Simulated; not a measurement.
## Geometry relaxation, with input and output: SnPH$_{6}$Br (part 1 of 2)

System: SnPH$_{6}$Br.
Method: RKS B3LYP/def2-mTZVP.

The input holds or restrains some coordinates. It belongs to a series of runs on one base structure; here: pulled along the bonds that form and break, towards end B. Figures and captions count atoms from 1; the log counts them from 0 in places.

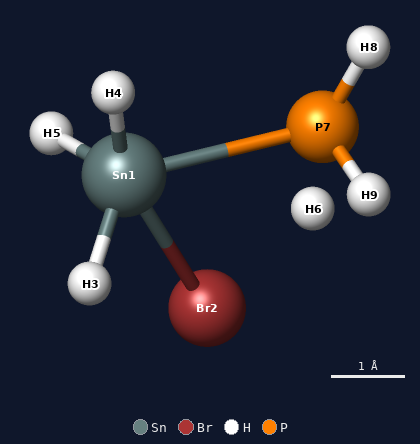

**Figure 1.** The starting structure (ball-and-stick view, seen at a tilt; atoms are numbered from 1 in the order of the input). Sticks mark near contacts.

**Summary**

| quantity | value |
| --- | --- |
| outcome | converged under the restraints of the input |
| total energy | −85267.1717 eV |
| mean-field energy | −85267.1717 eV |
| largest force (length of the vector) at the end, held atoms and coordinates included | 0.744 eV/Å |
| hardware | 2 threads of AMD EPYC (Zen 3), 16 GiB of memory available, shared host |
| wall time | 48 s (CPU time 89 s) |
| peak memory | 0.31 GiB |

**Input**
```yaml
crystal:
  periodic: [false, false, false]
  atoms:
    - { symbol: Sn, position_ang: [-0.6458, -0.0082, -1.1926] }
    - { symbol: Br, position_ang: [2.3608, -0.0386, -0.813] }
    - { symbol: H, position_ang: [-0.2805, -1.3622, -2.1412] }
    - { symbol: H, position_ang: [-2.3463, -0.1068, -0.9068] }
    - { symbol: H, position_ang: [-0.3809, 1.4738, -1.9529] }
    - { symbol: H, position_ang: [1.8039, 0.4942, 1.0211] }
    - { symbol: P, position_ang: [0.092, 0.236, 1.5721] }
    - { symbol: H, position_ang: [-0.8767, 0.4157, 2.5563] }
    - { symbol: H, position_ang: [0.2736, -1.1041, 1.857] }
basis:
  gaussian: { orbitals: def2-mTZVP }
hamiltonian:
  xc: b3lyp
relax:
  f_tol: 0.15
  max_steps: 25
  restrain:
    - { distance: [0, 6], at: 2.46, k: 30.0 }
    - { distance: [5, 1], at: 1.51, k: 30.0 }
    - { distance: [0, 1], at: 3.89, k: 30.0 }
    - { distance: [5, 6], at: 2.68, k: 30.0 }
output:
  orbitals: {}
```

Launch command:
```bash
dft run input.yaml --threads 2 --pin off --max-ram 3072MiB --backend cpu --events-out ev --progress --plain --runs-dir out
```

**The program's output**
```
The last accepted step is kept in [file] (removed where the run ends without a failure and the disk answers)
Engine: dft, x86_64-unknown-linux-gnu
Functional definition: B3LYP
  parameter a0 = 0.2
  parameter ax = 0.72
  parameter ac = 0.81
  exchange = (1 - a0 - ax)*slater_x + ax*b88_x + a0*exact_x
  correlation = (1 - ac)*vwn_rpa_c + ac*lyp_c
1250 factors; integrals over basis functions are off by at most 5.4e-4 eV
mean field evaluation 1: about -85264.9348 eV, gradient 1.7e1 eV
mean field evaluation 2: about -85265.1796 eV, gradient 1.5e1 eV
mean field evaluation 4: about -85265.7589 eV, gradient 1.5e0 eV
mean field evaluation 8: about -85265.7946 eV, gradient 7.0e-2 eV
mean field -85265.79460680 eV, -3133.4601565687 hartree, gradient 5.3e-5 eV, S^2 0.000000; 0 other end points of the search recorded, 0 dependent functions left out
the calculation of the forces begins
reference -85265.79491406 eV, -3133.4601678601 hartree; 39, 39 occupied and 73, 73 virtual orbitals, 1250 factors
relax step   1: F+E_penalty+E_count = -85265.79460680 eV  Δ(F+E_penalty+E_count) = +0.000e0 eV  max|allowed force component| = 2.181e0 eV/Å  E_restraint = 28.24646703 eV  max|allowed force component, restraints' pulls added| = 2.739e1 eV/Å  Δτ_max = 0.0000 Å  (26 SCF iters, accepted)
  distance Sn 0 - P 6 = 2.8719 Å
  distance H 5 - Br 1 = 1.9895 Å
  distance Sn 0 - Br 1 = 3.0306 Å
  distance H 5 - P 6 = 1.8168 Å
these checks for a lower state are left out or cut short: starts, cluster_reference, orbital_swaps, neighbouring_geometries, increment
1250 factors; integrals over basis functions are off by at most 5.3e-4 eV
mean field evaluation 16: about -85265.2255 eV, gradient 1.7e1 eV
mean field -85265.82101500 eV, -3133.4611270521 hartree, gradient 1.6e-5 eV, S^2 0.000000; 0 other end points of the search recorded, 0 dependent functions left out
[... from here on the field's lines of each further geometry are left out, up to the last ...]
relax step   2: F+E_penalty+E_count = -85265.82101500 eV  Δ(F+E_penalty+E_count) = -2.641e-2 eV  max|allowed force component| = 2.224e0 eV/Å  E_restraint = 12.01239221 eV  max|allowed force component, restraints' pulls added| = 1.821e1 eV/Å  Δτ_max = 0.1950 Å  (32 SCF iters, accepted)
relax step   3: F+E_penalty+E_count = -85265.88787659 eV  Δ(F+E_penalty+E_count) = -6.686e-2 eV  max|allowed force component| = 3.257e0 eV/Å  E_restraint = 3.43748103 eV  max|allowed force component, restraints' pulls added| = 9.051e0 eV/Å  Δτ_max = 0.1935 Å  (29 SCF iters, accepted)
relax step   4: F+E_penalty+E_count = -85266.31789893 eV  Δ(F+E_penalty+E_count) = -4.300e-1 eV  max|allowed force component| = 2.448e0 eV/Å  E_restraint = 0.29150033 eV  max|allowed force component, restraints' pulls added| = 3.093e0 eV/Å  Δτ_max = 0.1950 Å  (27 SCF iters, accepted)
relax step   5: F+E_penalty+E_count = -85266.85129364 eV  Δ(F+E_penalty+E_count) = -5.334e-1 eV  max|allowed force component| = 1.125e0 eV/Å  E_restraint = 0.04869705 eV  max|allowed force component, restraints' pulls added| = 7.224e-1 eV/Å  Δτ_max = 0.1950 Å  (26 SCF iters, accepted)
relax step   6: F+E_penalty+E_count = -85267.05503016 eV  Δ(F+E_penalty+E_count) = -2.037e-1 eV  max|allowed force component| = 8.585e-1 eV/Å  E_restraint = 0.02563648 eV  max|allowed force component, restraints' pulls added| = 3.782e-1 eV/Å  Δτ_max = 0.1998 Å  (27 SCF iters, accepted)
relax step   7: F+E_penalty+E_count = -85267.13512010 eV  Δ(F+E_penalty+E_count) = -8.009e-2 eV  max|allowed force component| = 7.554e-1 eV/Å  E_restraint = 0.01714588 eV  max|allowed force component, restraints' pulls added| = 1.917e-1 eV/Å  Δτ_max = 0.1997 Å  (27 SCF iters, accepted)
relax step   8: F+E_penalty+E_count = -85267.15557176 eV  Δ(F+E_penalty+E_count) = -2.045e-2 eV  max|allowed force component| = 7.708e-1 eV/Å  E_restraint = 0.01329349 eV  max|allowed force component, restraints' pulls added| = 2.109e-1 eV/Å  Δτ_max = 0.1999 Å  (27 SCF iters, accepted)
relax step   9: F+E_penalty+E_count = -85267.16712669 eV  Δ(F+E_penalty+E_count) = -1.155e-2 eV  max|allowed force component| = 7.034e-1 eV/Å  E_restraint = 0.01754547 eV  max|allowed force component, restraints' pulls added| = 4.275e-2 eV/Å  Δτ_max = 0.1348 Å  (27 SCF iters, accepted)
relax step  10: F+E_penalty+E_count = -85267.14824806 eV  Δ(F+E_penalty+E_count) = +1.888e-2 eV  max|allowed force component| = 1.013e0 eV/Å  E_restraint = 0.00943612 eV  max|allowed force component, restraints' pulls added| = 8.302e-1 eV/Å  Δτ_max = 0.1553 Å  (27 SCF iters, rejected (line search))
relax step  11: F+E_penalty+E_count = -85267.16861922 eV  Δ(F+E_penalty+E_count) = -1.493e-3 eV  max|allowed force component| = 7.002e-1 eV/Å  E_restraint = 0.01752754 eV  max|allowed force component, restraints' pulls added| = 1.536e-1 eV/Å  Δτ_max = 0.0728 Å  (26 SCF iters, accepted)
the calculation of the forces begins
reference -85267.17168064 eV, -3133.5107630989 hartree; 39, 39 occupied and 73, 73 virtual orbitals, 1250 factors
relax step  12: F+E_penalty+E_count = -85267.17136120 eV  Δ(F+E_penalty+E_count) = -2.742e-3 eV  max|allowed force component| = 7.060e-1 eV/Å  E_restraint = 0.01739307 eV  max|allowed force component, restraints' pulls added| = 3.978e-2 eV/Å  Δτ_max = 0.0862 Å  (26 SCF iters, accepted)
  distance Sn 0 - P 6 = 2.4812 Å
  distance H 5 - Br 1 = 1.4840 Å
  distance Sn 0 - Br 1 = 3.8958 Å
  distance H 5 - P 6 = 2.6788 Å
1250 factors; integrals over basis functions are off by at most 6.0e-4 eV
mean field evaluation 96: about -85266.3471 eV, gradient 1.7e1 eV
```

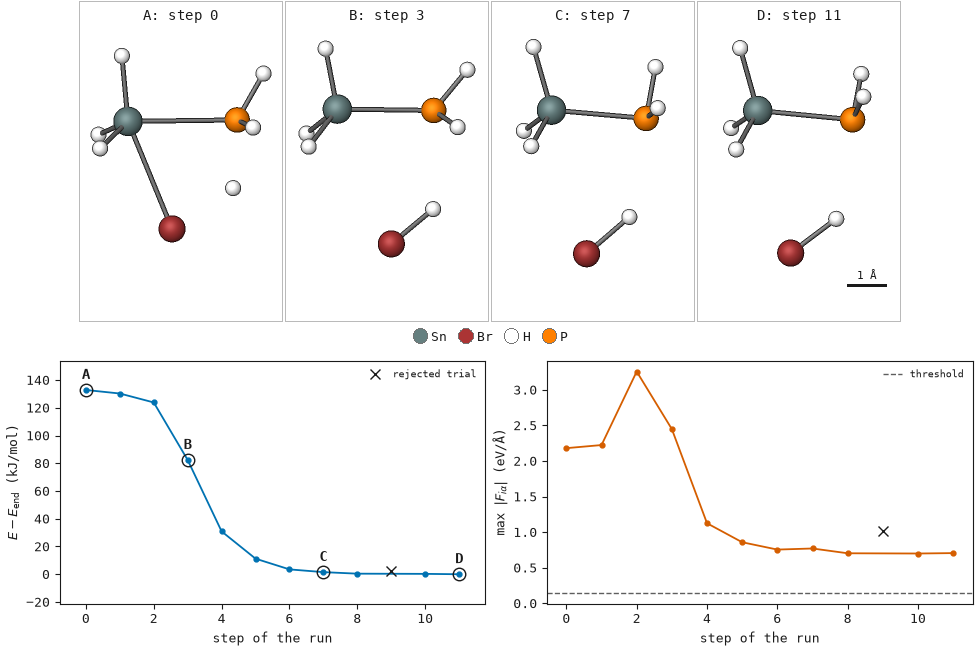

**Figure 2.** Frames of the restrained relaxation (ball-and-stick view, seen on its broad side) above the curves, on which the letters mark them (the first geometry is step 0 here and step 1 in the log).

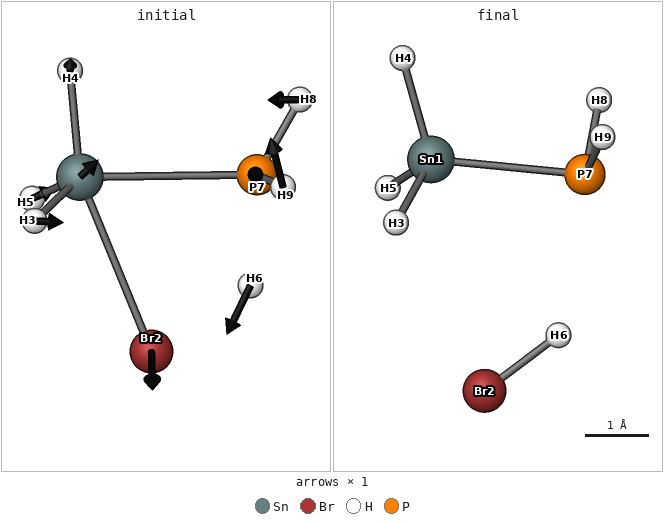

**Figure 3.** Before (left) and after (right) the restrained relaxation, at one scale (ball-and-stick view, seen on its broad side). The black arrows give the displacements, at true length. After 11 geometry steps the energy has fallen by 132.8 kJ/mol. Largest force component: 2.2 eV/Å at the start, 0.71 eV/Å at the end. The line search rejected the trial step at point 9 (counted from 0) and went back. The atom that moves furthest after the best rigid fit is H6 (0.89 Å). Largest moves by element: H 0.89 Å, Br 0.84 Å, Sn 0.42 Å, P 0.33 Å. Among the contacts that change: Sn1–Br2 3.031 → 3.896 Å, Br2–H6 1.989 → 1.484 Å, Sn1–P7 2.872 → 2.481 Å, P7–H9 1.382 → 1.423 Å. New bonds form: Br2–H6 (1.99 → 1.48 Å). Among the angles that change: Sn1–P7–H8 120.8° → 96.2°, H4–Sn1–P7 95.7° → 111.5°, H3–Sn1–P7 123.5° → 108.1°. (Atoms are counted from 1 in the order of the input.)

```
mean field -85267.17136120 eV, -3133.5107513594 hartree, gradient 2.3e-5 eV, S^2 0.000000; 1 other end points of the search recorded, 0 dependent functions left out
the calculation of the forces begins
reference -85267.17168064 eV, -3133.5107630989 hartree; 39, 39 occupied and 73, 73 virtual orbitals, 1250 factors
Total energy: -85267.17168064 eV, -3133.5107630989 hartree
Atom 0 at    -0.833329    -0.040463    -0.834114 Å, force    -0.389691    -0.003329    -0.594956 eV/Å
Atom 1 at     3.028845     0.465435    -0.906141 Å, force    -0.127190    -0.034615     0.705981 eV/Å
Atom 2 at    -0.109939    -1.329577    -1.694639 Å, force     0.010031    -0.014308    -0.015503 eV/Å
Atom 3 at    -2.543430    -0.232504    -0.878400 Å, force     0.000967    -0.003691     0.009986 eV/Å
Atom 4 at    -0.433083     1.465908    -1.542425 Å, force     0.001334     0.000193     0.012782 eV/Å
Atom 5 at     2.457229     0.354440     0.458844 Å, force     0.264072     0.048804    -0.693926 eV/Å
Atom 6 at     0.026142    -0.088648     1.492936 Å, force     0.213415    -0.010827     0.576071 eV/Å
Atom 7 at    -0.998864     0.723683     2.052209 Å, force     0.019995    -0.017023     0.001868 eV/Å
Atom 8 at    -0.593472    -1.318474     1.851729 Å, force     0.007069     0.034795    -0.002304 eV/Å
Dipole moment:    -0.296392    -0.050484     0.171581 e Å
```

**Trajectory as extended XYZ (Å, eV, eV/Å), 12 frames, from step=1 to step=12**
```
9
Properties=species:S:1:pos:R:3:forces:R:3 step=1 energy=-85265.79461
Sn   -0.6458   -0.0082   -1.1926   -0.2713   0.2027   0.8888
Br    2.3608   -0.0386   -0.8130    0.2098   0.2639   1.0099
H    -0.2805   -1.3622   -2.1412    0.1578  -0.2673   0.0511
H    -2.3463   -0.1068   -0.9068   -0.1396  -0.0190   0.1390
H    -0.3809    1.4738   -1.9529    0.1042   0.2970  -0.0467
H     1.8039    0.4942    1.0211   -1.0328  -0.2510  -0.4833
P     0.0920    0.2360    1.5721    1.1590  -0.0171  -2.1806
H    -0.8767    0.4157    2.5563   -0.3485   0.5211   0.5829
H     0.2736   -1.1041    1.8570    0.1615  -0.7302   0.0389
9
Properties=species:S:1:pos:R:3:forces:R:3 step=2 energy=-85265.82101
Sn   -0.7804    0.0014   -1.1319    1.8411  -0.0171  -0.1294
Br    2.5097   -0.0175   -0.7128   -0.0845   0.5357   1.6878
H    -0.2812   -1.3602   -2.1369   -0.0724   0.4082   0.6343
H    -2.3580   -0.1075   -0.9035   -2.2242  -0.1064   0.1873
H    -0.3816    1.4737   -1.9512   -0.0365  -0.2065   0.3331
H     1.9574    0.4933    0.9010   -0.3075  -0.5687  -1.6478
P    -0.0502    0.2047    1.5088    2.1757   0.1788  -1.5264
H    -0.8888    0.4211    2.5693   -1.2385   0.2326   0.5425
H     0.2733   -1.1092    1.8572   -0.0533  -0.4565  -0.0814
```
